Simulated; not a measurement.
## AlSiH5 (SMILES [H][Al]([H])[SiH3]): methods side by side

AlSiH5: 7 atoms, total charge 0, spin state singlet. As SMILES, `[H][Al]([H])[SiH3]`. Geometry: a GFN2-xTB relaxation, a rough one for these elements and not checked as a minimum.

```xyz
7

Al    0.6880    1.2017    0.0039
H     2.2454    1.3650    0.0565
H     0.0534    2.6332   -0.0166
Si   -0.5174   -0.8978   -0.0168
H    -1.8514   -0.8364    0.6256
H     0.1776   -1.9927    0.7011
H    -0.7956   -1.4730   -1.3538
```

Each level gives the energy change with the Al1–Si4 bond stretched from 2.421 to 3.026 Å (eV). The values are calculated.

| level | kind | program | value (eV) | less FCI/STO-3G | CPU time (all runs) |
| --- | --- | --- | --- | --- | --- |
| SVWN5/STO-3G (restricted) | LDA | unnamed code | 2.08 | -0.04 | 1.9 s |
| r2SCAN/STO-3G (restricted) | meta-GGA | unnamed code | 2.09 | -0.03 | 7.1 s |
| r2SCAN0/STO-3G (restricted) | hybrid meta-GGA | unnamed code | 2.26 | +0.14 | 6.8 s |
| CAM-B3LYP/STO-3G (restricted) | range-separated hybrid | unnamed code | 2.25 | +0.13 | 3.3 s |
| wB97M-V/STO-3G (restricted) | range-separated hybrid | unnamed code | 2.27 | +0.15 | 47 s |
| RPA@PBE/STO-3G (restricted) | RPA | unnamed code | 2.05 | -0.07 | 4.5 s |
| CCSD(T)/STO-3G (restricted) | coupled cluster or CI | unnamed code | 2.14 | +0.02 | 0.38 s |
| CCSDTQ/STO-3G (restricted) | coupled cluster or CI | unnamed code | 2.12 | 0.00 | 7.6 s |
| FCI/STO-3G | exact in the basis | unnamed code | 2.12 | 0.00 | 24 s |

FCI/STO-3G is exact within its basis and frozen core, so for wave-function methods in that basis the difference is their error; functionals converge differently with the basis, so for them it is only a difference. The first shape isn't each level's own minimum. The values span 2.05 to 2.27 eV. All rows use very small basis sets, so even the best lies far from the true value. Times are those of the runs behind each value, whatever else they computed, on shared processors: orders of magnitude only.

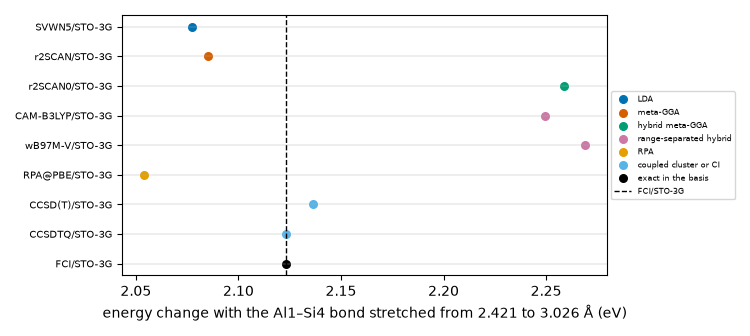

The values of the table, level by level.

Hardware for the timed runs behind this: one thread of Arm Neoverse V1. The hosts were shared, and the program was a development build.
